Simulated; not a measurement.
A series of calculations on Si₂H₅OCl

**1. Relaxation**

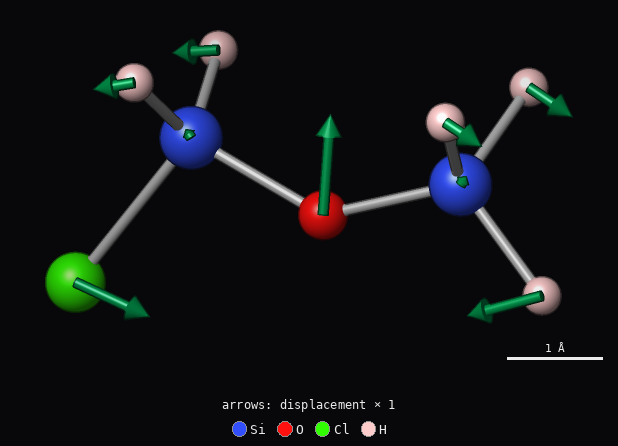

This is a relaxation of Si$_{2}$H$_{5}$OCl. The starting structure is drawn; green arrows show the displacements, at their true length. The two geometries are superimposed by the best rigid fit.

A ball-and-stick model, seen at a tilt.

The run was meant to prepare an end point of a later path (hydrogen shift) calculation, from a guessed geometry; whether the relaxed structure still is that end point isn't judged here.

The calculation used RKS r2SCAN-D4/def2-SVP. (no spin polarisation; force threshold 0.02 eV/Å; at most 50 steps)

Q: Describe the change and its energy.

A: The atom that moves furthest after the best rigid fit is the O atom (1.08 Å). By element the largest moves are O 1.08 Å, Cl 0.92 Å, H 0.89 Å, Si 0.12 Å. Near-neighbour distances that change, for instance: H–Si 1.424 → 1.484 Å, O–Si 1.607 → 1.665 Å, H–Si 1.527 → 1.489 Å, H–Si 1.460 → 1.491 Å. Bond angles that change, for instance: Si–O–Si 138.9° → 151.1°, O–Si–Cl 103.0° → 109.8°, O–Si–H 114.5° → 110.2°. Among other motions, groups turn about O–Si by about 175°, O–Si by about 170°. Over 16 accepted moves (19 points after the start) the energy falls by 6.26 kcal/mol. The largest force component goes from 2.3 to 0.0081 eV/Å. The line search rejected the trial steps at points 6, 9, 13 of the run, counted from 0. The forces were under the threshold at step 17 (counted from 0), but the run went on from there. Cost: 56 s on 2 threads of AMD EPYC 7R43 64-Core Processor (Zen 3) (shared host), peak memory 0.17 GiB.

**2. Relaxation**

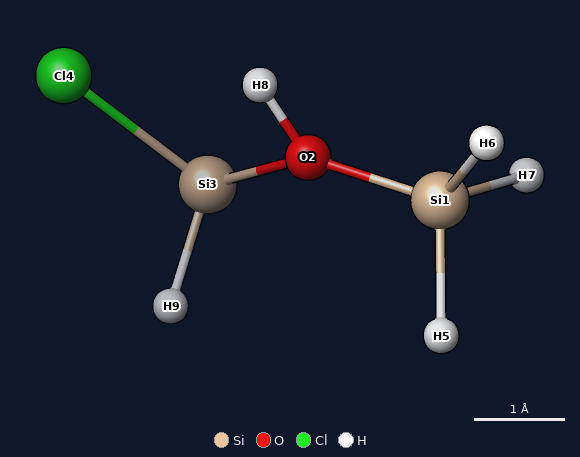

This is the input geometry for a relaxation of Si2H5OCl. Style: ball-and-stick. Shown at a tilt.

The run was meant to prepare an end point of a later path (hydrogen shift) calculation, from a guessed geometry; whether the relaxed structure still is that end point isn't judged here.

The calculation used RKS r2SCAN-D4/def2-SVP.

The input:
```yaml
crystal:
  periodic: [false, false, false]
  atoms:
    - { symbol: Si, position_ang: [0.478, 1.4412, 0.302] }
    - { symbol: O, position_ang: [0.4911, -0.165, 0.2467] }
    - { symbol: Si, position_ang: [-0.4694, -1.4107, -0.3029] }
    - { symbol: Cl, position_ang: [0.6589, -3.114, 0.1543] }
    - { symbol: H, position_ang: [0.335, 2.0028, -1.1109] }
    - { symbol: H, position_ang: [1.6492, 2.035, 0.9401] }
    - { symbol: H, position_ang: [-0.7423, 1.913, 1.0563] }
    - { symbol: H, position_ang: [0.95343, -0.86611, 0.77091] }
    - { symbol: H, position_ang: [-0.6124, -1.3243, -1.7172] }
basis:
  gaussian: { orbitals: def2-SVP }
hamiltonian:
  xc: r2scan
  dispersion: d4
relax:
  f_tol: 0.02
  max_steps: 50
```

Launched with:
```bash
dft run input.yaml --threads 2 --pin off --max-ram 3072MiB --backend cpu --events-out ev --progress --plain --runs-dir out
```

> Predict the outcome.

The largest move after the best rigid fit is that of H8, 1.91 Å. By element the largest moves are H 1.91 Å, O 0.92 Å, Cl 0.92 Å, Si 0.71 Å. Some distances before and after: Si3–H8 1.864 → 2.501 Å, O2–Si3 1.666 → 2.035 Å, Si1–O2 1.607 → 1.733 Å, Si3–H9 1.424 → 1.528 Å. Among the angles between lasting bonds that change: Si1–O2–Si3 138.9° → 114.6°, Si3–O2–H8 85.1° → 107.0°, O2–Si3–H9 109.9° → 88.6°. Over 37 accepted moves (38 points after the start) the energy falls by 239.3 kJ/mol. Largest force component: 7.7 eV/Å at the start, 0.016 eV/Å at the end. The line search rejected the trial step at point 19 of the run, counted from 0.

History of the run:

| step | E − E(0), kJ/mol | largest force component, eV/Å | note |
| --- | --- | --- | --- |
| 0 | 0.00 | 7.7181 |  |
| 1 | -148.05 | 4.2033 |  |
| 2 | -214.08 | 0.9822 |  |
| 3 | -224.92 | 0.6744 |  |
| 4 | -228.86 | 0.6570 |  |
| 5 | -230.06 | 1.0900 |  |
| 6 | -231.97 | 0.4150 |  |
| 7 | -232.97 | 0.2525 |  |
| 8 | -233.30 | 0.1548 |  |
| 9 | -233.37 | 0.0849 |  |
| 10 | -233.47 | 0.0433 |  |
| 11 | -233.50 | 0.0447 |  |
| 13 | -233.57 | 0.0248 |  |
| 14 | -233.65 | 0.0388 |  |
| 16 | -233.79 | 0.0748 |  |
| 17 | -233.89 | 0.0676 |  |
| 19 | -233.91 | 0.1351 | rejected |
| 20 | -234.05 | 0.0643 |  |
| 22 | -234.15 | 0.0637 |  |
| 23 | -234.21 | 0.0613 |  |
| 25 | -234.29 | 0.1148 |  |
| 26 | -234.47 | 0.1082 |  |
| 28 | -236.04 | 0.2862 |  |
| 29 | -236.59 | 0.1860 |  |
| 31 | -237.83 | 0.1919 |  |
| 32 | -238.41 | 0.1159 |  |
| 34 | -239.06 | 0.1201 |  |
| 35 | -239.16 | 0.0679 |  |
| 37 | -239.26 | 0.0272 |  |
| 38 | -239.26 | 0.0159 |  |

The structure at the end:

```xyz
9

Si    0.4727    1.4468    0.3754
O     0.2070    0.0420   -0.6034
Si   -0.7028   -1.5014    0.3614
Cl    1.2290   -2.4791    0.4858
H     1.3732    2.3112   -0.4342
H     1.1110    1.0535    1.6558
H    -0.8627    2.0548    0.5646
H     0.9830   -0.3276   -1.0652
H    -1.0689   -2.0883   -1.0010
```

The end point in the same view:

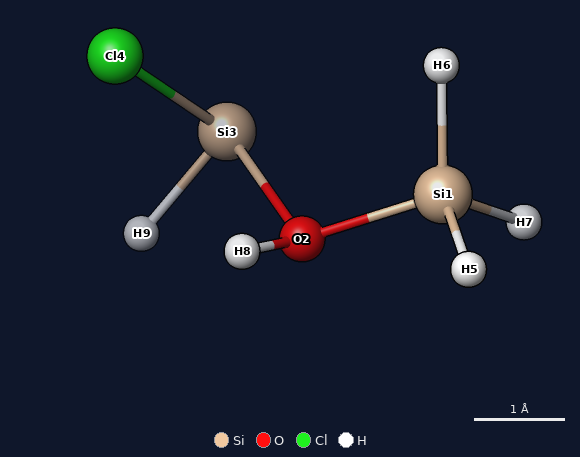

**3. Path**

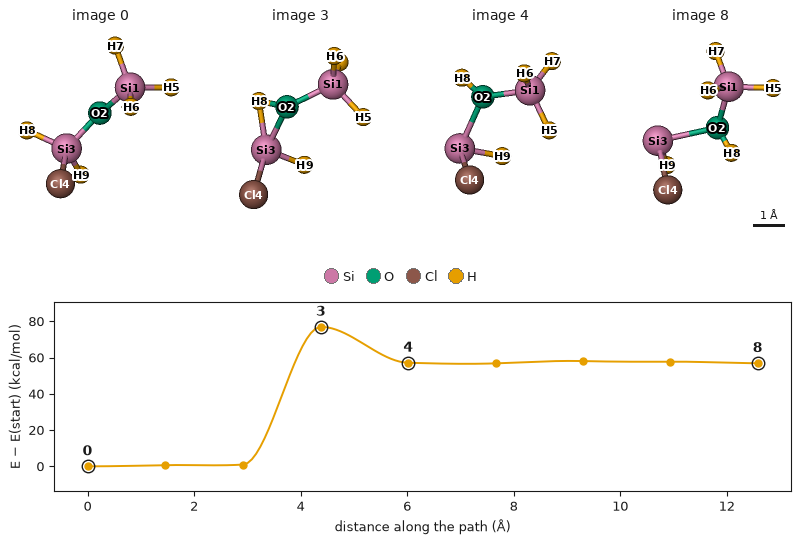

NEB run on Si₂H₅OCl. Images are numbered from 0 (start) to 8 (end). A ball-and-stick model, seen from a free direction.

Level of theory: RKS r2SCAN-D4/def2-SVP. Run with 7 movable images; climbing image; force threshold 0.05 eV/Å; iteration limit 60; starting path through a guess of the saddle point.

### Read off the barrier and say what moves.

The energy climbs by 77.0 kcal/mol to image 3 and then falls by 20.0 kcal/mol, so the end point sits at +56.9 kcal/mol. The path has more than one stage, and so few images may leave a stage unresolved. Breaking: Si3–H8 (1.48 → 1.66 at the top → 2.50 Å). Forming: O2–H8 (2.56 → 1.23 at the top → 0.98 Å). The band converged in 49 iterations. The largest component of the band force went from 85 to 0.045 eV/Å. The climbing image converged on the top of the path. Its vibrational analysis gives one imaginary mode (1370i cm⁻¹), as a transition state must have.

Cost: 16 min on 2 threads of AMD EPYC 7R43 64-Core Processor (Zen 3), with other jobs on the host, peak memory 0.18 GiB.
